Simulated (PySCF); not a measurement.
# C6H9N: runs on many settings, part 2 of 2

PySCF 2.14.0. Atoms count from 0. The steps go on from the part before.

### Step 4. Shielding tensors: wB97X-D/pcseg-1

What the job is given:

```
{"job": {"kind": "nmr", "xc": "wB97X-D", "basis": "pcseg-1", "pop": false, "scf": {"conv": 0.01, "max_cycle": 99}}, "charge": 0, "multiplicity": 1}
C      0.989558    -0.059419     2.311755
C      0.406005    -0.849086     1.429825
C      0.839128    -0.993504     0.002686
C     -0.245049    -0.482630    -0.913717
N     -0.884347    -1.325936    -1.602678
C     -0.456641     0.974217    -0.876485
C     -1.087266     1.658222    -1.821852
H      1.851340     0.538075     2.059273
H      0.641519     0.016002     3.327909
H     -0.457821    -1.439834     1.704328
H      1.758398    -0.429705    -0.169967
H      1.005534    -2.046945    -0.227146
H     -1.622915    -0.937059    -2.185709
H     -0.041633     1.480979    -0.015397
H     -1.487268     1.179961    -2.703176
H     -1.216143     2.725604    -1.766212
```

Method: GIAO wB97X-D/pcseg-1 NMR shielding, non-relativistic, gas phase.

What it wrote:

```text
final grid: 126592 points
cycle   1  E = -288.5309130302  dE =  1.101e+00  |g| = 4.314e-01  |ddm| = 3.971e+00
cycle   2  E = -288.5303438573  dE =  5.692e-04  |g| = 4.985e-01  |ddm| = 1.046e+00
cycle   3  E = -288.5810884794  dE = -5.074e-02  |g| = 5.834e-02  |ddm| = 5.144e-01
cycle   4  E = -288.5819663659  dE = -8.779e-04  |g| = 2.752e-02  |ddm| = 8.301e-02
converged SCF energy = -288.5819663659

GIAO shielding tensors (ppm)
atom      isotropic    diamagn.    paramagn.     s11        s22        s33       span
  0 C       71.299     255.041    -183.742    -38.403     86.224    166.076    204.479
  1 C       52.370     256.600    -204.230    -66.288     56.935    166.463    232.751
  2 C      141.985     248.673    -106.687    125.086    140.018    160.852     35.767
  3 C       17.704     253.570    -235.866    -89.445     10.501    132.056    221.500
  4 N      -43.532     321.236    -364.769   -337.507    -48.294    255.205    592.712
  5 C       56.474     259.596    -203.122    -63.059     67.497    164.985    228.044
  6 C       69.435     254.334    -184.899    -42.626     66.143    184.789    227.415
  7 H       26.468      31.638      -5.169     22.880     26.531     29.994      7.114
  8 H       26.396      29.184      -2.788     23.719     25.609     29.860      6.141
  9 H       25.813      31.766      -5.953     23.117     25.853     28.468      5.352
 10 H       29.148      31.885      -2.737     27.496     28.375     31.574      4.078
 11 H       28.192      30.778      -2.586     24.845     27.594     32.137      7.292
 12 H       20.909      34.481     -13.573     13.257     23.204     26.265     13.008
 13 H       25.769      34.278      -8.509     21.203     24.438     31.667     10.464
 14 H       25.832      32.167      -6.335     22.562     25.265     29.669      7.107
 15 H       26.206      29.783      -3.577     23.893     25.342     29.384      5.491
```

It took 14 s on 1 thread of Intel Xeon Platinum 8488C, shared host; peak memory 0.88 GiB.

A normal end doesn't make this result sound: the SCF threshold of 0.01 Eh is far too loose.

### Step 5. Shielding tensors: PBE0/pcseg-1

The job, as its differences from that of step 4:

```diff
@@ -1,2 +1,2 @@
-{"job": {"kind": "nmr", "xc": "wB97X-D", "basis": "pcseg-1", "pop": false, "scf": {"conv": 0.01, "max_cycle": 99}}, "charge": 0, "multiplicity": 1}
+{"job": {"kind": "nmr", "xc": "PBE0", "basis": "pcseg-1", "pop": false, "scf": {"conv": 1e-08}, "grid": 3}, "charge": 0, "multiplicity": 1}
 C      0.989558    -0.059419     2.311755
```

Method: GIAO PBE0/pcseg-1 NMR shielding, non-relativistic, gas phase.

What it wrote:

```text
final grid: 186888 points
cycle   1  E = -288.2830191914  dE =  8.655e-01  |g| = 4.279e-01  |ddm| = 4.001e+00
cycle   2  E = -288.2522183357  dE =  3.080e-02  |g| = 5.860e-01  |ddm| = 1.175e+00
cycle   3  E = -288.3269407376  dE = -7.472e-02  |g| = 1.315e-01  |ddm| = 7.136e-01
cycle   4  E = -288.3310491515  dE = -4.108e-03  |g| = 2.955e-02  |ddm| = 1.520e-01
cycle   5  E = -288.3312495510  dE = -2.004e-04  |g| = 9.355e-03  |ddm| = 4.272e-02
cycle   6  E = -288.3312685490  dE = -1.900e-05  |g| = 3.388e-03  |ddm| = 1.117e-02
cycle   7  E = -288.3312715104  dE = -2.961e-06  |g| = 7.701e-04  |ddm| = 4.023e-03
cycle   8  E = -288.3312716570  dE = -1.466e-07  |g| = 1.925e-04  |ddm| = 1.098e-03
cycle   9  E = -288.3312716658  dE = -8.793e-09  |g| = 4.693e-05  |ddm| = 2.497e-04
converged SCF energy = -288.3312716658

GIAO shielding tensors (ppm)
atom      isotropic    diamagn.    paramagn.     s11        s22        s33       span
  0 C       72.824     254.713    -181.889    -34.204     86.617    166.058    200.262
  1 C       52.681     256.136    -203.455    -63.887     56.451    165.479    229.366
  2 C      143.274     248.091    -104.818    125.666    143.635    160.519     34.853
  3 C       19.016     253.384    -234.368    -84.793      6.891    134.950    219.743
  4 N      -45.368     321.205    -366.573   -342.208    -48.128    254.231    596.439
  5 C       57.831     258.550    -200.719    -60.652     66.123    168.022    228.674
  6 C       72.063     254.268    -182.206    -37.411     68.110    185.489    222.901
  7 H       26.236      31.471      -5.234     22.698     26.221     29.791      7.093
  8 H       26.382      29.133      -2.751     23.531     25.687     29.929      6.398
  9 H       25.736      31.744      -6.008     23.161     25.619     28.429      5.269
 10 H       28.897      31.688      -2.791     27.476     28.062     31.153      3.677
 11 H       28.357      30.777      -2.419     25.324     27.332     32.416      7.091
 12 H       20.826      34.538     -13.712     13.098     23.320     26.059     12.961
 13 H       25.239      33.889      -8.651     21.261     23.133     31.322     10.062
 14 H       25.850      32.105      -6.255     22.692     25.272     29.586      6.894
 15 H       26.162      29.724      -3.563     23.865     25.326     29.294      5.429
```

Wall time 19 s (1 thread of Intel Xeon Platinum 8488C, shared host); peak memory 0.84 GiB.

The references, computed at this level on geometries of the same kind, shield at (ppm): ¹H TMS 31.87, ¹³C TMS 197.0, ¹⁵N NH3 270.9. Their shielding less the atom's gives the shift. The references are single molecules in the gas phase, so shifts against H2O, NH3, PH3, H3PO4 or CFCl3 are not on the usual liquid scales and can be off by tens of ppm. Atoms listed in one row are averaged.

| atoms | environment | σ (ppm) | δ (ppm) |
| --- | --- | --- | --- |
| C3 | carbon bonded to 2 C, N | 19.0 | 177.9 |
| C1 | carbon bonded to 2 C, H | 52.7 | 144.3 |
| C5 | carbon bonded to 2 C, H | 57.8 | 139.1 |
| C6 | carbon bonded to C, 2 H | 72.1 | 124.9 |
| C0 | carbon bonded to C, 2 H | 72.8 | 124.1 |
| C2 | carbon bonded to 2 C, 2 H | 143.3 | 53.7 |
| H12 | hydrogen on a nitrogen bonded to C | 20.83 | 11.05 |
| H13 | hydrogen on a carbon bonded to 2 C | 25.24 | 6.63 |
| H9 | hydrogen on a carbon bonded to 2 C | 25.74 | 6.14 |
| H14 | hydrogen on a carbon bonded to C | 25.85 | 6.02 |
| H15 | hydrogen on a carbon bonded to C | 26.16 | 5.71 |
| H7 | hydrogen on a carbon bonded to C | 26.24 | 5.64 |
| H8 | hydrogen on a carbon bonded to C | 26.38 | 5.49 |
| H10, H11 | hydrogen on a carbon bonded to 2 C | 28.63 | 3.25 |
| N4 | nitrogen bonded to C, H | -45.4 | 316.3 |

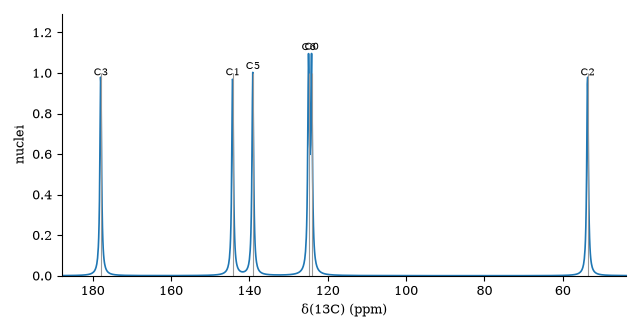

¹³C lines at the computed shifts, without couplings. Lines are broadened to a width of 0.50 ppm (Lorentzian).

### Step 6. Nuclear shieldings: LC-wPBE/3-21G

The job, as its differences from that of step 5:

```diff
@@ -1,2 +1,2 @@
-{"job": {"kind": "nmr", "xc": "PBE0", "basis": "pcseg-1", "pop": false, "scf": {"conv": 1e-08}, "grid": 3}, "charge": 0, "multiplicity": 1}
+{"job": {"kind": "nmr", "xc": "LC-wPBE", "basis": "3-21G", "pop": false, "grid": 3, "scf": {"guess": "huckel"}}, "charge": 0, "multiplicity": 1}
 C      0.989558    -0.059419     2.311755
```

With the program's defaults for keys left out, this is: GIAO LC-wPBE/3-21G NMR shielding, non-relativistic, gas phase.

What it wrote:

```text
final grid: 186888 points
cycle   1  E = -285.6036393768  dE = -2.332e+00  |g| = 2.399e+00  |ddm| = 5.966e+00
cycle   2  E = -285.7409988540  dE = -1.374e-01  |g| = 2.293e+00  |ddm| = 5.173e+00
cycle   3  E = -286.9177838366  dE = -1.177e+00  |g| = 2.844e-01  |ddm| = 2.503e+00
cycle   4  E = -286.9348216240  dE = -1.704e-02  |g| = 9.399e-02  |ddm| = 3.752e-01
cycle   5  E = -286.9369391568  dE = -2.118e-03  |g| = 1.831e-02  |ddm| = 1.031e-01
cycle   6  E = -286.9370406425  dE = -1.015e-04  |g| = 6.516e-03  |ddm| = 3.123e-02
cycle   7  E = -286.9370594363  dE = -1.879e-05  |g| = 1.412e-03  |ddm| = 1.575e-02
cycle   8  E = -286.9370607927  dE = -1.356e-06  |g| = 6.333e-04  |ddm| = 4.051e-03
cycle   9  E = -286.9370611175  dE = -3.247e-07  |g| = 1.916e-04  |ddm| = 1.702e-03
cycle  10  E = -286.9370611751  dE = -5.768e-08  |g| = 9.160e-05  |ddm| = 7.762e-04
cycle  11  E = -286.9370611821  dE = -6.987e-09  |g| = 3.793e-05  |ddm| = 2.525e-04
cycle  12  E = -286.9370611753  dE =  6.838e-09  |g| = 9.832e-06  |ddm| = 1.320e-04
cycle  13  E = -286.9370611754  dE = -7.435e-11  |g| = 3.789e-06  |ddm| = 2.876e-05
converged SCF energy = -286.9370611754

GIAO shielding tensors (ppm)
atom      isotropic    diamagn.    paramagn.     s11        s22        s33       span
  0 C      100.534     254.607    -154.073      0.434    115.474    185.695    185.261
  1 C       87.472     251.069    -163.597    -20.210     93.513    189.114    209.324
  2 C      168.553     243.742     -75.189    152.145    168.114    185.401     33.255
  3 C       59.773     243.117    -183.343    -37.857     55.645    161.532    199.389
  4 N      -27.877     323.588    -351.465   -339.804    -11.619    267.792    607.596
  5 C       89.676     252.603    -162.927    -17.629    101.286    185.370    202.999
  6 C      100.437     255.509    -155.072     -1.429    101.070    201.670    203.098
  7 H       27.333      30.875      -3.542     23.865     27.182     30.952      7.086
  8 H       27.546      29.785      -2.239     24.534     27.107     30.997      6.463
  9 H       26.960      30.389      -3.429     24.905     27.175     28.800      3.895
 10 H       30.089      31.024      -0.935     27.965     29.168     33.134      5.168
 11 H       29.903      32.176      -2.274     26.269     28.312     35.127      8.858
 12 H       21.238      34.418     -13.180     12.519     24.594     26.601     14.082
 13 H       26.421      30.852      -4.431     23.526     24.256     31.481      7.955
 14 H       26.990      32.127      -5.137     23.682     26.490     30.799      7.117
 15 H       27.252      30.095      -2.843     24.797     26.720     30.239      5.443
```

It took 15 s on 1 thread of Intel Xeon Platinum 8488C, shared host; peak memory 0.57 GiB.

This run: δ C3 154.2, C1 126.5, C5 124.3, C6 113.5, H12 12.10, H13 6.92 ppm.

### Step 7. Comparing the runs: NMR shifts

Shifts (ppm) of some atoms, chosen among heavy atoms and hydrogens apart, with basis size and wall time:

| run | C3 | C1 | C5 | C6 | H12 | H15 | N4 | functions | time |
| --- | --- | --- | --- | --- | --- | --- | --- | --- | --- |
| PBE0/pcseg-1 | 177.9 | 144.3 | 139.1 | 124.9 | 11.05 | 5.71 | 316.3 | 143 | 19 s |
| LC-wPBE/3-21G | 154.2 | 126.5 | 124.3 | 113.5 | 12.10 | 6.09 | 300.1 | 81 | 15 s |

### Step 8. Results

This closing draws on all 2 parts.

| quantity | value |
| --- | --- |
| lowest singlet (X3LYP/IGLO-II) | 4.33 eV (286 nm), f = 0.010 |
| brightest single state of those computed | state 3, 6.11 eV, f = 0.210 |
| largest coupling of the table (PBE0/6-311G**) | ¹J(C,H) C6–H15, 148.3 Hz |
| ¹³C shifts against TMS (PBE0/pcseg-1) | 177.9, 144.3, 139.1, 124.9, 124.1, 53.7 ppm |
| ¹H shifts against TMS (PBE0/pcseg-1, means over atoms taken as alike) | 11.05, 6.63, 6.14, 6.02, 5.71, 5.64, 5.49, 3.25 ppm |
| ¹⁵N shifts against NH3 (PBE0/pcseg-1) | 316.3 ppm |
| range of the shift of C3 | 154.2 to 177.9 ppm |
| property runs in this session | 5, of which 0 failed and 1 gave unsound results |

What this shows: Single values in the summary come from the first sound run of each kind (X3LYP/IGLO-II; PBE0/6-311G**; PBE0/pcseg-1), which need not be the best level. The lowest singlet, at 4.33 eV, is HOMO→LUMO 0.91 and is weak; of the 3 states computed, the strongest absorption comes from state 3 at 6.11 eV (the last computed, so partners may be missing). Of the pairs tabulated at PBE0/6-311G**, C6–H15 couples most strongly (148.3 Hz; Fermi contact 147.5 Hz). Couplings across rotatable bonds belong to this one conformer; where others are populated, the observed values are averages. At PBE0/pcseg-1: Shielding is most anisotropic at N4 (span 596 ppm, paramagnetic term -367 ppm). Across the 2 runs the shift of C3 moves most, between 154.2 (LC-wPBE/3-21G) and 177.9 ppm (PBE0/pcseg-1). Couplings from bases without tight functions are rough.
